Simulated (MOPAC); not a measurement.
# Si2H4SF2 (SMILES F[SiH2][SiH](F)S): levels of theory compared

Wanted: a comparison of 3 runs (PM6, PM6-D3H4, PM7) of Si2H4SF2. 

Program for the calculation: MOPAC 23.2.5.

6 further runs of the same task are left out: 6 set aside as unsound or not needed.

### Step 1. The structure to begin with

Si2H4SF2 has 9 atoms, charge 0, and is taken as a singlet. SMILES: `F[SiH2][SiH](F)S`. The shape is that of a GFN2-xTB optimisation. This is one conformer, not always the lowest.

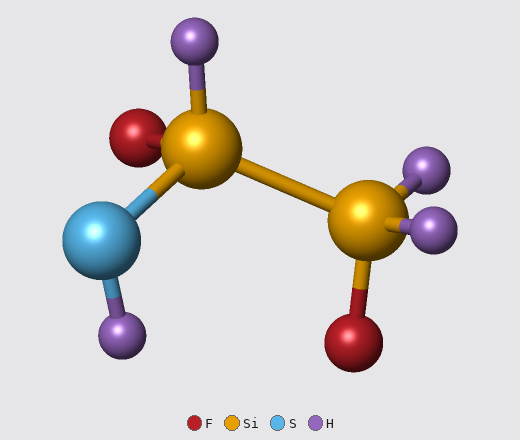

Viewed from a chosen angle; fluorine red, silicon amber, sulfur blue, hydrogen purple.

### Step 2. Energy and forces at PM6 (run 1)

calc.mop reads:

```
PM6 1SCF BONDS GRADIENTS DISP AUX(PRECISION=6) THREADS=1
F2H4SSi2, PM6

F     -1.303660 1     0.190750 1     1.766220 1
Si     0.232270 1     0.396010 1     1.320840 1
Si     0.490370 1    -0.419460 1    -0.817600 1
F      0.314410 1    -2.027650 1    -0.790370 1
S     -0.912570 1     0.350260 1    -2.257360 1
H      0.415280 1     1.837590 1     1.421120 1
H      0.990740 1    -0.323060 1     2.333930 1
H      1.767790 1    -0.241740 1    -1.479660 1
H     -1.994630 1     0.237290 1    -1.497120 1
```

Command:

```console
$ mopac calc.mop
```

calc.out:

```text
MOPAC v23.2.5
PM6 CALCULATION RESULTS
[...]
           Empirical Formula: H4 F2 Si2 S  =     9 atoms
      MOLECULAR POINT GROUP   :   C1
[...]
     SCF FIELD WAS ACHIEVED
[...]
                              SUM =       -187.65857 KCAL/MOL = FINAL HEAT OF FORMATION
          TOTAL ENERGY            =      -1320.99577 EV
          ELECTRONIC ENERGY       =      -3170.45967 EV
          CORE-CORE REPULSION     =       1849.46390 EV
          COSMO AREA              =        147.52 SQUARE ANGSTROMS
          COSMO VOLUME            =        146.14 CUBIC ANGSTROMS
          GRADIENT NORM           =         56.85700          =       18.95233 PER ATOM
          IONIZATION POTENTIAL    =          8.967670 EV
          HOMO LUMO ENERGIES (EV) =         -8.968 -1.168
          NO. OF FILLED LEVELS    =         16
          MOLECULAR WEIGHT        =        130.2594         POINT GROUP:  C1
[...]
 DIPOLE           X         Y         Z       TOTAL
 POINT-CHG.     3.502     2.160     1.996     4.573
 HYBRID        -1.714    -0.822    -0.721     2.033
 SUM            1.788     1.338     1.275     2.571
[...]
 * JOB ENDED NORMALLY *
[...]
```

It took 0.04 s on 1 thread of Intel Xeon 6975P-C (Granite Rapids), shared host.

### Step 3. Energy and gradient at PM6-D3H4 (run 2)

input.mop reads:

```
PM6-D3H4 1SCF BONDS GRADIENTS DISP THREADS=1 AUX(PRECISION=6)
F2H4SSi2 charge 0

F     -1.303660 1     0.190750 1     1.766220 1
Si     0.232270 1     0.396010 1     1.320840 1
Si     0.490370 1    -0.419460 1    -0.817600 1
F      0.314410 1    -2.027650 1    -0.790370 1
S     -0.912570 1     0.350260 1    -2.257360 1
H      0.415280 1     1.837590 1     1.421120 1
H      0.990740 1    -0.323060 1     2.333930 1
H      1.767790 1    -0.241740 1    -1.479660 1
H     -1.994630 1     0.237290 1    -1.497120 1
```

Command:

```console
$ mopac input.mop
```

input.out:

```text
MOPAC v23.2.5
PM6-D3H4 CALCULATION RESULTS
[...]
           Empirical Formula: H4 F2 Si2 S  =     9 atoms
      MOLECULAR POINT GROUP   :   C1
[...]
     SCF FIELD WAS ACHIEVED
[...]
                              SUM =       -188.14231 KCAL/MOL = FINAL HEAT OF FORMATION
          TOTAL ENERGY            =      -1320.99577 EV
          ELECTRONIC ENERGY       =      -3170.45967 EV
          CORE-CORE REPULSION     =       1849.46390 EV
          COSMO AREA              =        147.52 SQUARE ANGSTROMS
          COSMO VOLUME            =        146.14 CUBIC ANGSTROMS
          GRADIENT NORM           =         56.78331          =       18.92777 PER ATOM
          IONIZATION POTENTIAL    =          8.967670 EV
          HOMO LUMO ENERGIES (EV) =         -8.968 -1.168
          NO. OF FILLED LEVELS    =         16
          MOLECULAR WEIGHT        =        130.2594         POINT GROUP:  C1
[...]
 DIPOLE           X         Y         Z       TOTAL
 POINT-CHG.     3.502     2.160     1.996     4.573
 HYBRID        -1.714    -0.822    -0.721     2.033
 SUM            1.788     1.338     1.275     2.571
[...]
 * JOB ENDED NORMALLY *
[...]
```

Run time: 0.04 s. Hardware: 1 thread of Intel Xeon 6975P-C (Granite Rapids), shared host.

### Step 4. Energy and forces at PM7 (run 3)

job.mop reads:

```
PM7 1SCF DISP GRADIENTS BONDS AUX(PRECISION=9) THREADS=1
F2H4SSi2, PM7

F -1.303660 1 0.190750 1 1.766220 1
Si 0.232270 1 0.396010 1 1.320840 1
Si 0.490370 1 -0.419460 1 -0.817600 1
F 0.314410 1 -2.027650 1 -0.790370 1
S -0.912570 1 0.350260 1 -2.257360 1
H 0.415280 1 1.837590 1 1.421120 1
H 0.990740 1 -0.323060 1 2.333930 1
H 1.767790 1 -0.241740 1 -1.479660 1
H -1.994630 1 0.237290 1 -1.497120 1
```

Command:

```console
$ mopac job.mop
```

job.out:

```text
MOPAC v23.2.5
PM7 CALCULATION RESULTS
[...]
           Empirical Formula: H4 F2 Si2 S  =     9 atoms
      MOLECULAR POINT GROUP   :   C1
[...]
     SCF FIELD WAS ACHIEVED
[...]
                              SUM =       -199.75195 KCAL/MOL = FINAL HEAT OF FORMATION
          TOTAL ENERGY            =      -1369.40963 EV
          ELECTRONIC ENERGY       =      -3361.08199 EV
          CORE-CORE REPULSION     =       1991.67236 EV
          COSMO AREA              =        147.52 SQUARE ANGSTROMS
          COSMO VOLUME            =        146.14 CUBIC ANGSTROMS
          GRADIENT NORM           =         71.91274          =       23.97091 PER ATOM
          IONIZATION POTENTIAL    =          9.806278 EV
          HOMO LUMO ENERGIES (EV) =         -9.806 -1.245
          NO. OF FILLED LEVELS    =         16
          MOLECULAR WEIGHT        =        130.2594         POINT GROUP:  C1
[...]
 DIPOLE           X         Y         Z       TOTAL
 POINT-CHG.     3.365     3.151     0.611     4.650
 HYBRID        -1.718    -1.242     0.097     2.122
 SUM            1.647     1.909     0.708     2.619
[...]
 * JOB ENDED NORMALLY *
[...]
```

It took 0.04 s on 1 thread of Intel Xeon 6975P-C (Granite Rapids), shared host.

### Step 5. Overview of the runs

| run | level | heat of formation (kcal/mol) | dipole moment (D) | HOMO energy (eV) | LUMO energy (eV) | wall time |
| --- | --- | --- | --- | --- | --- | --- |
| 1 | PM6 | -187.66 | 2.57 | -8.97 | -1.17 | 0.04 s |
| 2 | PM6-D3H4 | -188.14 | 2.57 | -8.97 | -1.17 | 0.04 s |
| 3 | PM7 | -199.75 | 2.62 | -9.81 | -1.25 | 0.04 s |

### Step 6. Results

| quantity | value |
| --- | --- |
| run 3: total energy | -50.32488 Eh |
| run 3: dipole moment | 2.62 D |
| run 3: HOMO energy | -9.81 eV |
| run 3: LUMO energy | -1.25 eV |
| run 3: HOMO–LUMO gap | 8.56 eV |
| run 3: dispersion energy | -1.95 kJ/mol |
| run 3: heat of formation at this unrelaxed shape | -199.8 kcal/mol |
| run 3: largest force on an atom | 1.589 eV/Å |

In words: The dipole moment (its size) runs from 2.57 D (PM6) to 2.62 D (PM7). The HOMO–LUMO gap runs from 7.80 eV (PM6) to 8.56 eV (PM7). Force-field and semi-empirical energies have zeros of their own, so their totals don't compare. All runs together took 0.12 s, the longest 0.04 s.
